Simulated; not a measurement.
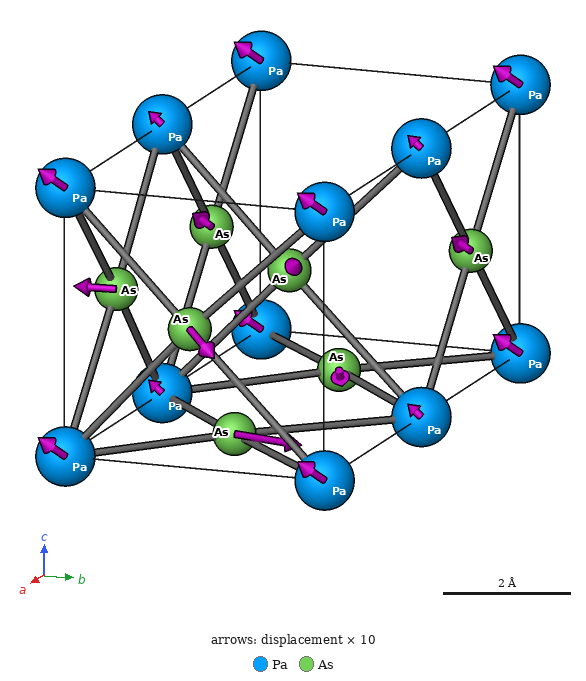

This is a relaxation of a crystal of PaAs$_{3}$ (built on the AuCu3 type) (coarse preliminary run). The starting structure is drawn; purple arrows show the displacements (the part carried along by the change of the cell is left out), magnified 10 times.

A ball-and-stick model of the cell of the calculation, seen slightly off an axis.

Case: atoms moved at random (sigma 0.05 Å), then relaxed at fixed volume.

The calculation used DFT PBE+U, scalar-relativistic, plane waves, PAW.

Input file:
```yaml
crystal:
  lattice:
    - [8.7766184428, 0.0, 0.0]
    - [0.0, 4.3883092214, 0.0]
    - [0.0, 0.0, 4.3883092214]
  atoms:
    - { symbol: Pa, position: [-0.0032740084, 0.0015482702, -0.001993084], spin: 0.97 }
    - { symbol: As, position: [-0.0046613892, 0.4803329004, 0.5142346982] }
    - { symbol: As, position: [0.2543654014, 0.4957730201, 0.0133797314] }
    - { symbol: As, position: [0.2541663657, 0.0043051054, 0.5023048801] }
    - { symbol: Pa, position: [0.5008874665, 0.0003535437, -0.0004378326], spin: 0.97 }
    - { symbol: As, position: [0.497963294, 0.4889770184, 0.4985516634] }
    - { symbol: As, position: [0.7575126272, 0.473282472, 0.0108313702] }
    - { symbol: As, position: [0.7496607376, 0.0105098683, 0.5051323006] }
basis:
  ecutwfc: 420
  ecutrho_ratio: 4
kpoints:
  mp_grid: { grid: [3, 5, 5] }
hamiltonian:
  xc: pbe
  hubbard: { sites: [{ species: Pa, l: f, u_eff: 3.0 }] }
scf:
  occupations: { method: gaussian, width: 0.05 }
  lower_state_search: "off"
output:
  forces: true
  stress: true
  eigenvalues: true
  populations: true
magnetization:
  spin_polarized: true
relax:
  f_tol: 0.02
  max_steps: 80
  cell: { stress_tol: 0.2, fix: [volume] }
checkpoint:
  read: start.run
  write: ck
  compress: false
  write_wavefunctions: false
  write_every: 100000
```

Q: Atoms of which element are displaced furthest, and by how much?

A: Arsenic: up to 0.11 Å, against 0.06 Å for protactinium.

Q: What did the optimiser do to the structure, and how much energy did it gain?

A: After 2 accepted moves (3 points after the start) the energy has fallen by 12.8 meV per atom. The largest force component goes from 0.54 to 0.0099 eV/Å. The pressure goes from −2.96 to −3.48 GPa. The SCF was repeated once at an unchanged geometry on a basis and grid sized afresh for the cell, which shifted the energy by less than 0.05 meV per atom at most. The atom that moves furthest relative to the cell is As7 (0.11 Å along [−1 3 −1]). Largest moves by element: As 0.11 Å, Pa 0.06 Å. The drawn cell changes at constant volume: a 8.777 → 8.705 Å (−0.8 %), b 4.388 → 4.409 Å (+0.5 %), c 4.388 → 4.404 Å (+0.3 %). Some distances before and after: Pa1–As7 2.949 → 3.100 Å, Pa5–As7 3.229 → 3.099 Å, Pa1–As2 2.987 → 3.116 Å, Pa1–As2 (another image) 3.219 → 3.119 Å. Bond angles that change, for instance: Pa1–As7–Pa5 174.5° → 180.0°, Pa1–As2–Pa1 175.7° → 179.9°, Pa1–As7–Pa5 92.7° → 89.2°. The space group (tolerance 0.01 Å) goes from P1 (No. 1) to Pmma (No. 51). The program noted that the starting moments weren't kept. The run may lie on a higher electronic state than the lowest, so the end point isn't shown to be the ground-state structure.

The PBE+U fixed-volume relaxation behind this (8 atoms in its input) took 14 min on 2 threads (processor not recorded). The program was a development build.
